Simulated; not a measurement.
# ZrC/BeS/ZrC, plane by plane

A film of BeS between ZrC on both sides, with empty space beyond the electrodes. The picture shows the structure after relaxing the atoms with PBE.

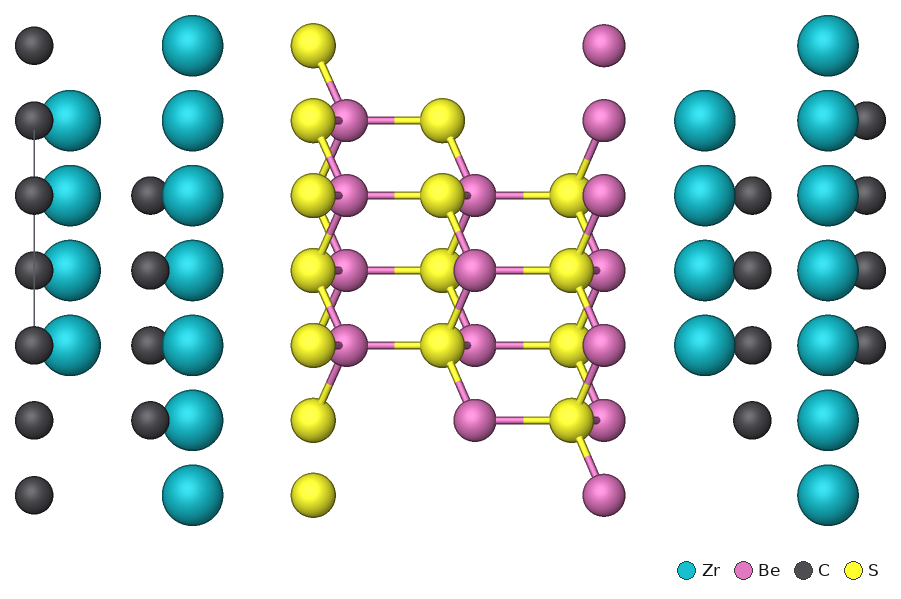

BeS has the zinc-blende structure here. Left to right the picture shows four planes of ZrC, six planes that each hold Be or S, and four planes of ZrC. From its first to its last plane the BeS film measures 6.46 Å. Next to it the electrodes' nearest planes stand 2.68 Å away on the left and 2.24 Å on the right. To share one net in the plane, the materials are stretched (+) or compressed (−) along the interface: BeS by −3.5 %.

| plane | atoms | distance to the next (Å) |
| --- | --- | --- |
| 1 | 1 C | 0.80 |
| 2 | 1 Zr | 1.78 |
| 3 | 1 C | 0.94 |
| 4 | 1 Zr | 2.68 |
| 5 | 1 S | 0.74 |
| 6 | 1 Be | 2.13 |
| 7 | 1 S | 0.72 |
| 8 | 1 Be | 2.15 |
| 9 | 1 S | 0.72 |
| 10 | 1 Be | 2.24 |
| 11 | 1 Zr | 1.05 |
| 12 | 1 C | 1.68 |
| 13 | 1 Zr | 0.86 |
| 14 | 1 C |  |

Cost of the run (relaxation of atoms, PBE, Zr4Be3C4S3, 14 atoms, k-mesh 8×8×1, cutoff 420 eV): 26 s of wall time on 4 threads of Arm Neoverse V2, shared host.
